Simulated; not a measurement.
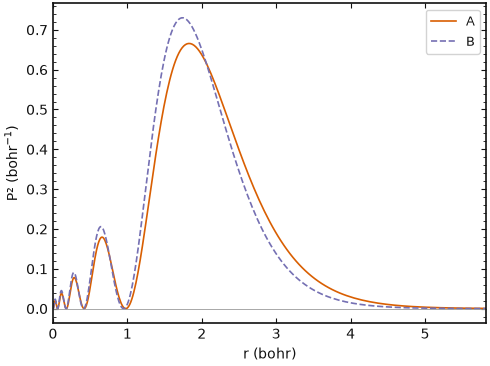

Two nuclei with the same 87 electrons, [Rn] 7s1 (high spin), were computed: Ac²⁺; Ra⁺. Theory: scalar-relativistic Kohn-Sham, exchange-only LDA, spin-polarised, spherical densities, finite nucleus (computed with the in-house radial solver).

The plot shows P² of the 6p down orbital in both runs (large components where relativistic).

**Assign A and B.**

A is Ra⁺ (⟨r⟩ = 2.08 bohr, eigenvalue −20.9 eV); B is Ac²⁺ (⟨r⟩ = 1.94 bohr, eigenvalue −32.5 eV). The larger nuclear charge pulls the orbital in.

Of two timed runs behind this, the shorter took 5.4 s of wall time and the longer 8.6 s, on one thread (processor not recorded).
